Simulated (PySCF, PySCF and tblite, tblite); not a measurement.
**C3H8O: conformers and averaged spectra**

Aim: find the conformers of C3H8O (`CCOC`), weigh them, and average their properties.

Computed with tblite 0.8.0 (tight binding) and PySCF 2.14.0 (DFT, with response routines of our own); each step states its level. Atoms count from 0 throughout.

## 1. The starting structure

12 atoms, charge 0, multiplicity 1; geometry from: MMFF94s geometry.

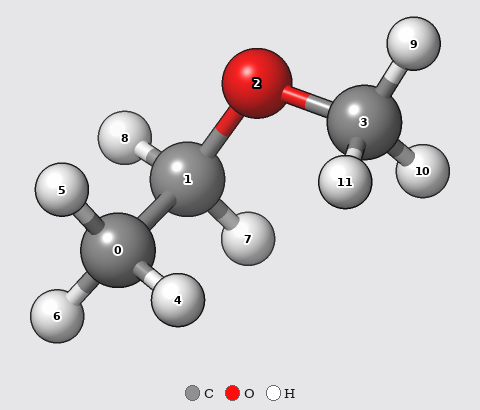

The starting geometry (carbon grey, oxygen red, hydrogen white), atoms numbered.

## 2. GFN2-xTB relaxation, conformer 1

What the job is given:

```
{"job": {"xc": "GFN2-xTB", "basis": "xTB", "kind": "relax"}, "charge": 0, "multiplicity": 1}
C     -1.451000     0.163900     0.176100
C     -0.335600    -0.057800    -0.822000
O      0.865800     0.621800    -0.421200
C      1.577600    -0.028700     0.596800
H     -1.238900    -0.290500     1.154000
H     -1.614400     1.236600     0.348000
H     -2.391800    -0.262100    -0.200500
H     -0.124900    -1.126400    -0.944900
H     -0.622400     0.338100    -1.784900
H      2.496700     0.520700     0.792100
H      1.840600    -1.054500     0.297600
H      0.999500    -0.061800     1.536400
```

Launch:

```console
> OMP_NUM_THREADS=1 python ens_run.py task.json out
```

The driver reads the study from task.json and runs its stages one after another.

The program printed:

```text
step      E/eV     max force
  0    -396.00441    0.969
  1    -396.02960    0.244
  2    -396.03369    0.241
  3    -396.03801    0.200
  4    -396.04190    0.171
  5    -396.04373    0.092
  6    -396.04445    0.057
  7    -396.04485    0.053
  8    -396.04516    0.042
  9    -396.04539    0.037
 10    -396.04539    0.037
 11    -396.04549    0.035
 12    -396.04579    0.029
 13    -396.04589    0.031
 14    -396.04616    0.041
 15    -396.04636    0.043
 16    -396.04657    0.033
 17    -396.04670    0.027
 18    -396.04678    0.027
 19    -396.04685    0.027
 20    -396.04692    0.022
 21    -396.04698    0.021
 22    -396.04703    0.013
 23    -396.04706    0.014
 24    -396.04708    0.014
 25    -396.04712    0.020
 26    -396.04720    0.029
 27    -396.04732    0.033
 28    -396.04749    0.038
 29    -396.04767    0.032
 30    -396.04780    0.032
 31    -396.04791    0.035
 32    -396.04804    0.033
 33    -396.04817    0.030
 34    -396.04828    0.029
 35    -396.04837    0.030
 36    -396.04846    0.027
 37    -396.04855    0.023
 38    -396.04863    0.020
 39    -396.04870    0.023
 40    -396.04877    0.023
 41    -396.04882    0.020
 42    -396.04885    0.015
 43    -396.04888    0.018
 44    -396.04891    0.026
 45    -396.04897    0.029
 46    -396.04905    0.023
 47    -396.04912    0.026
 48    -396.04920    0.026
 49    -396.04928    0.027
 50    -396.04940    0.033
 51    -396.04953    0.030
 52    -396.04961    0.022
 53    -396.04966    0.019
 54    -396.04969    0.019
 55    -396.04972    0.016
 56    -396.04974    0.009
 57    -396.04975    0.008
 58    -396.04976    0.010
 59    -396.04978    0.009
 60    -396.04978    0.006
 61    -396.04979    0.004
 62    -396.04979    0.003
```

Gain 0.045 eV; displacement 0.10 Å root mean square.

**GFN2-xTB relaxation, conformer 2**

What the job is given:

```
{"job": {"xc": "GFN2-xTB", "basis": "xTB", "kind": "relax"}, "charge": 0, "multiplicity": 1}
C      1.683800     0.244500     0.716200
C      0.479500    -0.161000    -0.134700
O     -0.693500     0.294100     0.517400
C     -1.866700    -0.047200    -0.231100
H      1.707600     1.334300     0.837500
H      1.595300    -0.176000     1.721800
H      2.611400    -0.086200     0.257800
H      0.569700     0.281600    -1.119800
H      0.458500    -1.260000    -0.215300
H     -1.845400     0.397900    -1.213600
H     -2.743600     0.322900     0.310900
H     -1.955400    -1.145600    -0.304100
```

The program printed:

```text
step      E/eV     max force
  0    -396.00113    1.100
  1    -396.03461    0.257
  2    -396.03817    0.238
  3    -396.04196    0.175
  4    -396.04453    0.150
  5    -396.04576    0.063
  6    -396.04613    0.041
  7    -396.04632    0.041
  8    -396.04650    0.039
  9    -396.04650    0.039
 10    -396.04656    0.022
 11    -396.04662    0.016
 12    -396.04665    0.018
 13    -396.04672    0.022
 14    -396.04678    0.019
 15    -396.04683    0.022
 16    -396.04689    0.023
 17    -396.04696    0.026
 18    -396.04704    0.028
 19    -396.04708    0.016
 20    -396.04710    0.010
 21    -396.04711    0.009
 22    -396.04712    0.009
 23    -396.04713    0.009
 24    -396.04713    0.005
 25    -396.04713    0.003
```

The energy fell by 0.046 eV, and the atoms moved 0.02 Å (root mean square).

## 3. DFT optimisation, start 1: PBE0-D3(BJ)/def2-SVP

What the job is given:

```
{"job": {"kind": "geom", "xc": "PBE0", "basis": "def2-SVP", "d3": "d3bj", "grid": 1, "maxiter": 40}, "charge": 0, "multiplicity": 1}
C     -1.452388     0.132209     0.189217
C     -0.321512    -0.043974    -0.823084
O      0.884530     0.588902    -0.458841
C      1.562170    -0.015060     0.613333
H     -1.238510    -0.398138     1.114068
H     -1.587217     1.187582     0.412770
H     -2.375287    -0.261524    -0.227601
H     -0.143297    -1.117014    -0.997228
H     -0.600709     0.422219    -1.771674
H      2.529266     0.479867     0.681983
H      1.714891    -1.086770     0.432343
H      1.029262     0.111015     1.562284
```

The program printed:

```text
step      E/eV     max force
  0     -5278.22612   0.9114
  1     -5278.25328   0.2650
  2     -5278.25360   0.0685
  3     -5278.25537   0.0628
  4     -5278.25432   0.1745
  5     -5278.25579   0.0224
```

It took 16 s on 1 thread of Arm Neoverse V1, shared host; peak memory 0.38 GiB.

Relaxing gained 0.030 eV and moved the atoms by 0.04 Å on average (rms).

## 4. DFT optimisation, start 2: PBE0-D3(BJ)/def2-SVP

What the job is given:

```
{"job": {"kind": "geom", "xc": "PBE0", "basis": "def2-SVP", "d3": "d3bj", "grid": 1, "maxiter": 40}, "charge": 0, "multiplicity": 1}
C      1.672400     0.254343     0.729645
C      0.486526    -0.163379    -0.124011
O     -0.698201     0.286135     0.495541
C     -1.810797    -0.512575     0.200462
H      1.691307     1.335910     0.829143
H      1.584479    -0.181379     1.720829
H      2.598433    -0.080678     0.270800
H      0.568597     0.271840    -1.133553
H      0.458846    -1.260133    -0.232087
H     -2.016780    -0.528014    -0.878027
H     -2.658434    -0.076187     0.724903
H     -1.662658    -1.545829     0.541438
```

The program printed:

```text
step      E/eV     max force
  0     -5278.22978   0.8471
  1     -5278.27667   0.3794
  2     -5278.28042   0.6045
  3     -5278.25978   1.0450
  4     -5278.29579   0.3298
  5     -5278.30135   0.0761
  6     -5278.30349   0.2993
  7     -5278.30585   0.0562
  8     -5278.30647   0.0470
  9     -5278.30700   0.0485
 10     -5278.30711   0.0163
```

Wall time 29 s (1 thread of Arm Neoverse V1, shared host); peak memory 0.38 GiB.

The energy fell by 0.077 eV, and the atoms moved 0.25 Å (root mean square).

## 5. Shieldings, conformer 1: PBE0/pcSseg-1

What the job is given:

```
{"job": {"xc": "PBE0", "basis": "pcSseg-1", "kind": "nmr", "pop": true}, "charge": 0, "multiplicity": 1}
C     -1.449608     0.143652     0.182349
C     -0.317761    -0.034826    -0.814511
O      0.877931     0.595225    -0.445319
C      1.562436    -0.018291     0.600421
H     -1.240000    -0.349424     1.143933
H     -1.623897     1.212925     0.377196
H     -2.379855    -0.291299    -0.214559
H     -0.140027    -1.116215    -0.995821
H     -0.603453     0.408549    -1.781495
H      2.531628     0.488133     0.709406
H      1.752097    -1.091444     0.397015
H      1.031707     0.052329     1.568956
```

The program printed:

```text
coarse grid: 9304 points
cycle   1  E = -193.9949477038  dE =  2.496e-01  |g| = 5.337e-01  |ddm| = 2.728e+00
cycle   2  E = -193.9456498380  dE =  4.930e-02  |g| = 7.526e-01  |ddm| = 1.089e+00
cycle   3  E = -194.0506231441  dE = -1.050e-01  |g| = 6.996e-02  |ddm| = 6.997e-01
cycle   4  E = -194.0514117538  dE = -7.886e-04  |g| = 2.747e-02  |ddm| = 5.466e-02
cycle   5  E = -194.0515857384  dE = -1.740e-04  |g| = 4.219e-03  |ddm| = 2.111e-02
cycle   6  E = -194.0515893569  dE = -3.619e-06  |g| = 5.863e-04  |ddm| = 3.243e-03
final grid: 87808 points
cycle   7  E = -194.0863342838  dE = -2.257e-05  |g| = 1.104e-02  |ddm| = 1.978e-02
cycle   8  E = -194.0863140431  dE =  2.024e-05  |g| = 1.541e-02  |ddm| = 1.477e-02
cycle   9  E = -194.0863577079  dE = -4.366e-05  |g| = 1.191e-03  |ddm| = 9.053e-03
cycle  10  E = -194.0863580183  dE = -3.104e-07  |g| = 1.100e-04  |ddm| = 1.102e-03
cycle  11  E = -194.0863580209  dE = -2.564e-09  |g| = 2.978e-05  |ddm| = 1.144e-04
cycle  12  E = -194.0863580210  dE = -1.781e-10  |g| = 1.069e-05  |ddm| = 3.042e-05
converged SCF energy = -194.0863580210

GIAO shielding tensors (ppm)
atom      isotropic    diamagn.    paramagn.     s11        s22        s33       span
  0 C      170.760     249.120     -78.361    151.626    174.898    185.754     34.128
  1 C      116.262     244.084    -127.822     85.704     96.980    166.102     80.398
  2 O      312.296     394.798     -82.502    259.566    317.606    359.716    100.151
  3 C      128.446     245.189    -116.743     91.690    111.949    181.700     90.010
  4 H       29.697      30.643      -0.946     25.355     29.346     34.391      9.036
  5 H       30.319      29.615       0.704     26.794     27.894     36.270      9.476
  6 H       30.589      29.009       1.580     26.995     27.778     36.994      9.999
  7 H       28.238      30.468      -2.230     23.534     28.530     32.650      9.115
  8 H       27.473      29.379      -1.906     22.433     27.391     32.595     10.162
  9 H       27.697      28.371      -0.674     23.936     25.473     33.682      9.746
 10 H       28.651      29.480      -0.829     25.144     26.353     34.457      9.312
 11 H       27.858      30.200      -2.342     23.692     26.453     33.428      9.736
```

It took 6.8 s on 1 thread of Arm Neoverse V1, shared host; peak memory 0.52 GiB.

In short: HOMO -7.30 eV, LUMO 1.53 eV; dipole 1.32 D.

## 6. Single-point energy, conformer 1: PBE0/def2-TZVP

Changed since step 5:

```diff
@@ -1,2 +1,2 @@
-{"job": {"xc": "PBE0", "basis": "pcSseg-1", "kind": "nmr", "pop": true}, "charge": 0, "multiplicity": 1}
+{"job": {"xc": "PBE0", "basis": "def2-TZVP", "kind": "sp"}, "charge": 0, "multiplicity": 1}
 C     -1.449608     0.143652     0.182349
```

The program printed:

```text
coarse grid: 9304 points
cycle   1  E = -194.1305591642  dE =  2.402e-01  |g| = 5.525e-01  |ddm| = 2.216e+00
cycle   2  E = -194.0657394245  dE =  6.482e-02  |g| = 8.173e-01  |ddm| = 1.248e+00
cycle   3  E = -194.1897761934  dE = -1.240e-01  |g| = 7.914e-02  |ddm| = 8.757e-01
cycle   4  E = -194.1907748327  dE = -9.986e-04  |g| = 3.206e-02  |ddm| = 5.566e-02
cycle   5  E = -194.1910047503  dE = -2.299e-04  |g| = 5.150e-03  |ddm| = 2.135e-02
cycle   6  E = -194.1910101231  dE = -5.373e-06  |g| = 7.799e-04  |ddm| = 4.446e-03
final grid: 87808 points
cycle   7  E = -194.1837310530  dE = -5.590e-05  |g| = 1.079e-02  |ddm| = 4.966e-02
cycle   8  E = -194.1837116404  dE =  1.941e-05  |g| = 1.506e-02  |ddm| = 1.292e-02
cycle   9  E = -194.1837528955  dE = -4.126e-05  |g| = 1.366e-03  |ddm| = 7.925e-03
cycle  10  E = -194.1837532757  dE = -3.802e-07  |g| = 2.184e-04  |ddm| = 1.316e-03
cycle  11  E = -194.1837532865  dE = -1.082e-08  |g| = 4.642e-05  |ddm| = 2.412e-04
cycle  12  E = -194.1837532870  dE = -4.584e-10  |g| = 1.302e-05  |ddm| = 4.362e-05
converged SCF energy = -194.1837532870
```

Wall time 5 s (1 thread of Arm Neoverse V1, shared host); peak memory 0.75 GiB.

Key values: HOMO -7.35 eV, LUMO 1.32 eV; dipole 1.21 D.

## 7. Shieldings, conformer 2: PBE0/pcSseg-1

What the job is given:

```
{"job": {"xc": "PBE0", "basis": "pcSseg-1", "kind": "nmr", "pop": false}, "charge": 0, "multiplicity": 1}
C      1.691116     0.311104     0.692637
C      0.493269    -0.310739     0.017507
O     -0.664905     0.059189     0.707752
C     -1.828231    -0.462811     0.154366
H      1.601158     1.407488     0.700507
H      1.767355    -0.031431     1.735043
H      2.618202     0.040106     0.166739
H      0.432528     0.018580    -1.042191
H      0.592817    -1.417344    -0.006180
H     -1.974640    -0.136339    -0.896080
H     -2.679973    -0.105491     0.751182
H     -1.834977    -1.572258     0.163802
```

The program printed:

```text
coarse grid: 9304 points
cycle   1  E = -193.9964299937  dE =  2.597e-01  |g| = 5.382e-01  |ddm| = 2.729e+00
cycle   2  E = -193.9402871385  dE =  5.614e-02  |g| = 7.767e-01  |ddm| = 1.108e+00
cycle   3  E = -194.0532463222  dE = -1.130e-01  |g| = 6.561e-02  |ddm| = 7.112e-01
cycle   4  E = -194.0539224680  dE = -6.761e-04  |g| = 2.693e-02  |ddm| = 5.064e-02
cycle   5  E = -194.0540904720  dE = -1.680e-04  |g| = 3.475e-03  |ddm| = 2.000e-02
cycle   6  E = -194.0540928682  dE = -2.396e-06  |g| = 8.647e-04  |ddm| = 2.576e-03
final grid: 87808 points
cycle   7  E = -194.0884072575  dE = -1.742e-05  |g| = 1.020e-02  |ddm| = 1.665e-02
cycle   8  E = -194.0883920087  dE =  1.525e-05  |g| = 1.387e-02  |ddm| = 1.339e-02
cycle   9  E = -194.0884273569  dE = -3.535e-05  |g| = 1.160e-03  |ddm| = 7.978e-03
cycle  10  E = -194.0884276530  dE = -2.960e-07  |g| = 6.399e-05  |ddm| = 1.020e-03
cycle  11  E = -194.0884276537  dE = -7.094e-10  |g| = 3.643e-05  |ddm| = 8.640e-05
cycle  12  E = -194.0884276540  dE = -2.880e-10  |g| = 1.067e-05  |ddm| = 3.118e-05
converged SCF energy = -194.0884276540

GIAO shielding tensors (ppm)
atom      isotropic    diamagn.    paramagn.     s11        s22        s33       span
  0 C      166.952     246.557     -79.605    152.163    165.141    183.554     31.391
  1 C      114.638     246.351    -131.712     83.494     95.423    164.997     81.504
  2 O      306.400     396.625     -90.225    284.445    306.975    327.780     43.334
  3 C      124.981     243.944    -118.963     94.693     97.844    182.406     87.713
  4 H       29.941      29.301       0.640     26.297     28.055     35.470      9.173
  5 H       29.944      28.784       1.160     26.296     28.044     35.491      9.195
  6 H       30.387      28.330       2.057     26.687     27.674     36.800     10.113
  7 H       28.190      31.499      -3.310     24.683     27.632     32.254      7.571
  8 H       28.172      30.932      -2.760     24.655     27.608     32.253      7.598
  9 H       28.201      29.387      -1.186     24.610     25.980     34.013      9.403
 10 H       27.574      28.217      -0.643     23.786     25.176     33.758      9.972
 11 H       28.173      28.915      -0.743     24.548     25.953     34.017      9.469
```

Wall time 5.4 s (1 thread of Arm Neoverse V1, shared host); peak memory 0.52 GiB.

In short: HOMO -7.30 eV, LUMO 1.60 eV; dipole 1.21 D.

## 8. Single-point energy, conformer 2: PBE0/def2-TZVP

Changed since step 7:

```diff
@@ -1,2 +1,2 @@
-{"job": {"xc": "PBE0", "basis": "pcSseg-1", "kind": "nmr", "pop": false}, "charge": 0, "multiplicity": 1}
+{"job": {"xc": "PBE0", "basis": "def2-TZVP", "kind": "sp"}, "charge": 0, "multiplicity": 1}
 C      1.691116     0.311104     0.692637
```

The program printed:

```text
coarse grid: 9304 points
cycle   1  E = -194.1322361916  dE =  2.501e-01  |g| = 5.565e-01  |ddm| = 2.212e+00
cycle   2  E = -194.0591617926  dE =  7.307e-02  |g| = 8.436e-01  |ddm| = 1.282e+00
cycle   3  E = -194.1925525546  dE = -1.334e-01  |g| = 7.527e-02  |ddm| = 8.939e-01
cycle   4  E = -194.1934365250  dE = -8.840e-04  |g| = 3.192e-02  |ddm| = 5.360e-02
cycle   5  E = -194.1936657986  dE = -2.293e-04  |g| = 4.002e-03  |ddm| = 2.004e-02
cycle   6  E = -194.1936689084  dE = -3.110e-06  |g| = 1.070e-03  |ddm| = 3.110e-03
final grid: 87808 points
cycle   7  E = -194.1861058357  dE = -4.595e-05  |g| = 9.807e-03  |ddm| = 3.579e-02
cycle   8  E = -194.1860918169  dE =  1.402e-05  |g| = 1.328e-02  |ddm| = 1.163e-02
cycle   9  E = -194.1861240785  dE = -3.226e-05  |g| = 1.312e-03  |ddm| = 7.235e-03
cycle  10  E = -194.1861244335  dE = -3.550e-07  |g| = 1.516e-04  |ddm| = 1.222e-03
cycle  11  E = -194.1861244385  dE = -5.006e-09  |g| = 4.940e-05  |ddm| = 1.563e-04
cycle  12  E = -194.1861244390  dE = -5.203e-10  |g| = 1.477e-05  |ddm| = 3.710e-05
converged SCF energy = -194.1861244390
```

Wall time 4.9 s (1 thread of Arm Neoverse V1, shared host); peak memory 0.73 GiB.

In short: HOMO -7.36 eV, LUMO 1.33 eV; dipole 1.07 D.

## 9. Boltzmann average: properties at PBE0/pcSseg-1

What the job is given:

```
{"job": {"study": "conf", "smiles": "CCOC", "search": {"seed": 8526, "n_embed": 90, "ff_keep": 14, "window": 4.0, "nmax": 5, "temps": [180, 230, 298.15, 330, 400], "t_ref": 298.15, "order": 0.002, "geom": true}, "level": {"nmr": {"xc": "PBE0", "basis": "pcSseg-1"}, "sp": {"xc": "PBE0", "basis": "def2-TZVP"}}, "kind": "conf"}, "charge": 0, "multiplicity": 1}
C      1.691116     0.311104     0.692637
C      0.493269    -0.310739     0.017507
O     -0.664905     0.059189     0.707752
C     -1.828231    -0.462811     0.154366
H      1.601158     1.407488     0.700507
H      1.767355    -0.031431     1.735043
H      2.618202     0.040106     0.166739
H      0.432528     0.018580    -1.042191
H      0.592817    -1.417344    -0.006180
H     -1.974640    -0.136339    -0.896080
H     -2.679973    -0.105491     0.751182
H     -1.834977    -1.572258     0.163802
```

The program printed:

```text
conformer  sym    E(xTB)   E(DFT)   G(298.15 K)  weight  dipole/D
    1     C1      0.000    1.289    1.065   0.1422    1.206
    2     Cs      0.031    0.000    0.000   0.8578    1.067

mean shielding (ppm) by class
class atoms           180 K      230 K   298.15 K      330 K      400 K
  0 C  0            167.079     167.24    167.494    167.609    167.838
  1 C  1            114.692    114.761    114.869    114.918    115.016
  2 O  2            306.596    306.846    307.238    307.417    307.771
  3 C  3            125.097    125.243    125.474    125.579    125.787
  4 H  4,5,6         30.094     30.099     30.106      30.11     30.116
  5 H  7,8            28.17     28.156     28.135     28.125     28.105
  6 H  9,10,11       27.985     27.989     27.995     27.997     28.003
```

The search (ETKDG and KDG, MMFF94s, GFN2-xTB) embedded 90 structures, kept 2 distinct ones after the force field and 2 after xTB; 2 were carried on (window 4.0 kcal/mol at the search's own energies). Energies: PBE0/def2-TZVP with D3(BJ).

The conformers at 298 K:

| no. | group | mirror pair | ΔE xTB | ΔE DFT | ΔG | weight (%) | μ (D) | C0–C1–O2–C3 (°) | A, B, C (GHz) |
| --- | --- | --- | --- | --- | --- | --- | --- | --- | --- |
| 1 | C1 | yes | 0.00 | 1.29 | 1.06 | 14.2 | 1.21 | 73 | 16.13, 5.21, 4.53 |
| 2 | Cs | no | 0.03 | 0.00 | 0.00 | 85.8 | 1.07 | 180 | 28.52, 4.19, 3.93 |

Energies in kcal/mol. ΔG holds xTB vibrations and rotation, symmetry numbers and mirror pairs.

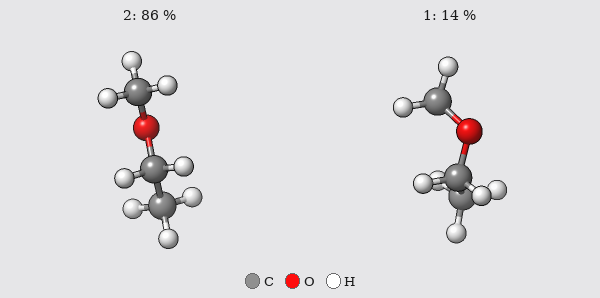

The conformers with their weights.

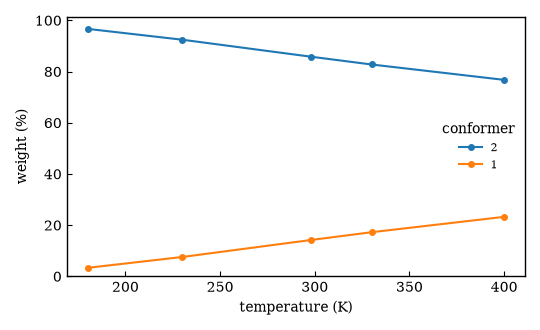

Weights against temperature.

Other ways of weighting, at the same temperature:

```csv
scheme,2,1,mean μ (D)
DFT free energy,86,14,1.09
"DFT energy, symmetry counted",81,19,1.09
DFT energy alone,90,10,1.08
"xTB energy, symmetry counted",32,68,1.16
xTB free energy,39,61,1.15
lowest conformer only,100,0,1.07
equal weights,50,50,1.14
```

Shifts against references run at the same level ($^{17}$O H2O 334.6, $^{13}$C TMS 184.4, $^{1}$H TMS 31.27 ppm of shielding), by class of atoms, at 298 K:

```
       atoms                              environment  no. 2  no. 1  average
          C1                      sp3 CH2 bonded to O   69.8   68.1     69.5
          C3                methyl carbon bonded to O   59.4   56.0     58.9
          C0                            methyl carbon   17.5   13.6     16.9
H9, H10, H11  hydrogen on a methyl carbon bonded to O   3.29   3.20     3.27
      H7, H8       hydrogen on an sp3 CH2 bonded to O   3.09   3.41     3.13
  H4, H5, H6              hydrogen on a methyl carbon   1.18   1.06     1.16
          O2                             ether oxygen   28.2   22.3     27.3
```

Effective distances for nuclear Overhauser effects, ⟨r⁻⁶⟩^(−1/6) over all pairs of two classes (Å): H4···H7 2.62; H7···H9 2.79; H4···H9 4.00.

(Continued in part 2 of 3.)
